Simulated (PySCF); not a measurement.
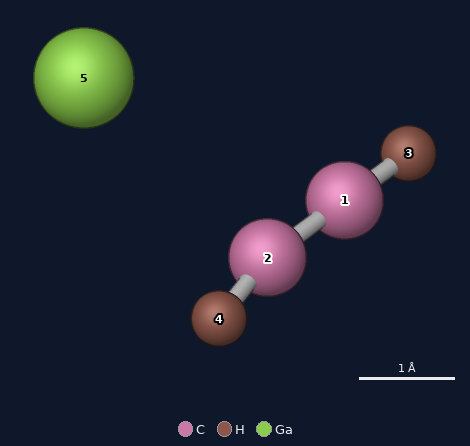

Fig. 1: The input geometry (ball-and-stick view, seen at a tilt; atoms are numbered from 1 in the order of the input). Sticks mark near contacts.

Run report: C$_{2}$H$_{2}$Ga (charge +1), geometry relaxation

- system: C$_{2}$H$_{2}$Ga, charge +1
- method: PBE0-D3(BJ)/def2-TZVPD geometry optimisation, gas phase (PySCF 2.14.0)

## What the program printed
```
step   0  E = -2001.61267957  max force = 0.073622
step   1  E = -2001.61743862  max force = 0.005466
step   2  E = -2001.61773854  max force = 0.002305
step   3  E = -2001.61778804  max force = 0.001480
step   4  E = -2001.61781181  max force = 0.000893
step   5  E = -2001.61781589  max force = 0.000425
optimisation converged
```

## Trajectory as extended XYZ (Å, eV, eV/Å), 6 frames, from step=0 to step=5
```
5
Properties=species:S:1:pos:R:3:forces:R:3 step=0 energy=-54466.65529
C     0.5108    0.2351    0.0726   -3.7858  -1.1292  -0.4085
C    -0.6384   -0.1661   -0.0573    3.5977   1.5826   0.4753
H     1.4751    0.5771    0.1592    1.8082   0.6729   0.2059
H    -1.5036   -0.6998   -0.1962   -1.7566  -0.9467  -0.2458
Ga   -1.5932    2.4046    0.3844    0.1365  -0.1797  -0.0270
5
Properties=species:S:1:pos:R:3:forces:R:3 step=1 energy=-54466.78479
C     0.4553    0.2637    0.0718   -0.2805   0.0609  -0.0348
C    -0.6422   -0.2123   -0.0665    0.2705   0.0671   0.0340
H     1.4338    0.6700    0.1772    0.2259   0.0735   0.0423
H    -1.5405   -0.7645   -0.2080   -0.2811  -0.0964  -0.0253
Ga   -1.4558    2.3939    0.3882    0.0651  -0.1050  -0.0161
5
Properties=species:S:1:pos:R:3:forces:R:3 step=2 energy=-54466.79295
C     0.4301    0.2807    0.0715   -0.0738   0.1185  -0.0033
C    -0.6479   -0.2365   -0.0724    0.0547  -0.0626   0.0014
H     1.3987    0.7212    0.1872    0.0460  -0.0405   0.0059
H    -1.5511   -0.7943   -0.2128   -0.0371   0.0201   0.0018
Ga   -1.3792    2.3797    0.3891    0.0102  -0.0354  -0.0057
5
Properties=species:S:1:pos:R:3:forces:R:3 step=3 energy=-54466.79429
C     0.4227    0.2902    0.0711   -0.0221   0.0761   0.0015
C    -0.6484   -0.2412   -0.0738    0.0212  -0.0668  -0.0018
H     1.3941    0.7271    0.1894   -0.0027  -0.0416  -0.0030
H    -1.5537   -0.7983   -0.2129    0.0089   0.0380   0.0044
Ga   -1.3641    2.3729    0.3889   -0.0053  -0.0056  -0.0010
5
Properties=species:S:1:pos:R:3:forces:R:3 step=4 energy=-54466.79494
C     0.4207    0.2971    0.0707    0.0120   0.0205   0.0022
C    -0.6468   -0.2415   -0.0738    0.0012  -0.0459  -0.0024
H     1.3979    0.7211    0.1894   -0.0188  -0.0134  -0.0038
H    -1.5551   -0.7939   -0.2119    0.0130   0.0294   0.0024
Ga   -1.3661    2.3679    0.3882   -0.0074   0.0094   0.0015
5
Properties=species:S:1:pos:R:3:forces:R:3 step=5 energy=-54466.79505
C     0.4214    0.2979    0.0708    0.0040   0.0002   0.0001
C    -0.6455   -0.2417   -0.0734    0.0075  -0.0218  -0.0008
H     1.4001    0.7177    0.1889   -0.0067   0.0005  -0.0010
H    -1.5556   -0.7900   -0.2115   -0.0004   0.0121   0.0001
Ga   -1.3698    2.3668    0.3880   -0.0044   0.0090   0.0016
```

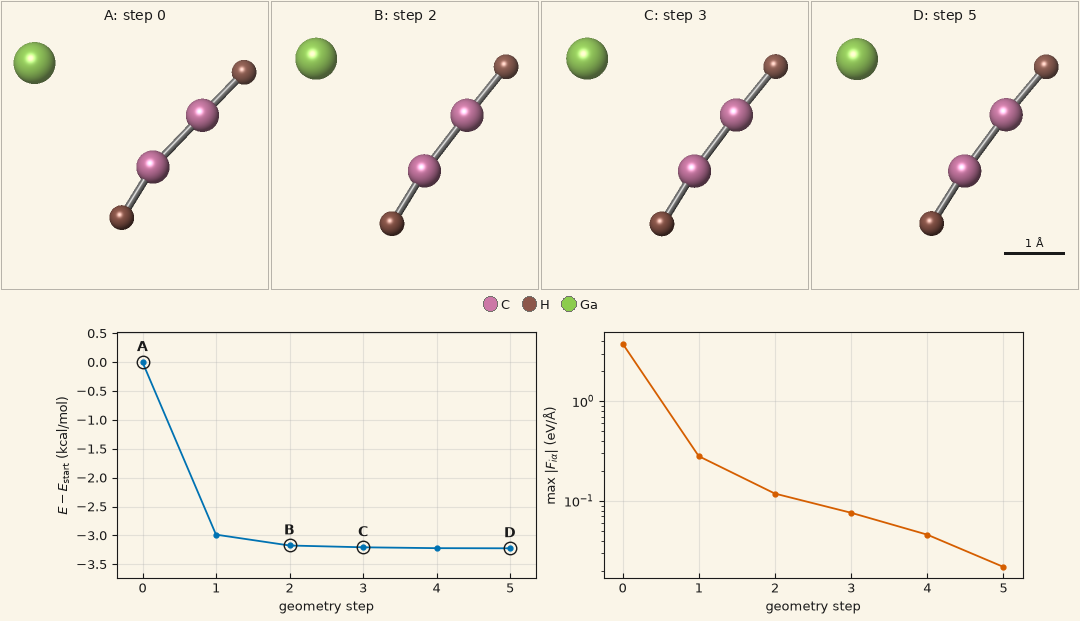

Fig. 2: Frames of the relaxation (ball-and-stick view, seen at a tilt) above the curves, on which the letters mark them (steps are counted from 0).

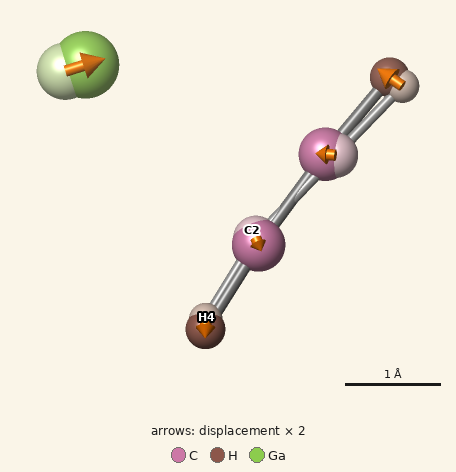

Fig. 3: Start (faint) and end (solid) with the displacements as orange arrows, magnified 2 times (ball-and-stick view, seen at a tilt). The two geometries are laid on each other by the best rigid fit. Over 5 geometry steps the energy falls by 3.22 kcal/mol. The largest force component goes from 3.8 to 0.022 eV/Å. Ga5 moves most after the best rigid fit: 0.22 Å. Largest moves by element: Ga 0.22 Å, H 0.17 Å, C 0.11 Å. Among the contacts that change: C1–H3 1.027 → 1.071 Å, C1–C2 1.224 → 1.204 Å. Among the angles that change: C1–C2–H4 167.6° → 175.8°, C2–C1–H3 178.7° → 176.4°. (Atoms are counted from 1 in the order of the input.)

This output came from the following input.

## Input
```
{"job": {"xc": "PBE0", "basis": "def2-TZVPD", "d3": "d3bj", "grid": 3, "kind": "geom", "shake": 0.01}, "charge": 1, "multiplicity": 1, "parts": [{"atoms": "0-3", "charge": 0, "multiplicity": 1}, {"atoms": "4-4", "charge": 1, "multiplicity": 1}]}
C      0.510767     0.235074     0.072588
C     -0.638422    -0.166110    -0.057339
H      1.475061     0.577072     0.159196
H     -1.503633    -0.699817    -0.196226
Ga    -1.593197     2.404566     0.384444
```

The first line tells a small driver script what to run in PySCF; the rest is the geometry in Å.

Run as:
```bash
OMP_NUM_THREADS=1 python <driver script> task.json out
```

## Summary

- outcome: converged
- total energy: −2001.617816 hartree
- point group: C2v
- hardware: 1 CPU thread, shared host
- wall time: 60 s
- peak memory: 0.58 GiB

Hardware used: one thread of Arm Neoverse N1. The machine was shared with other jobs.
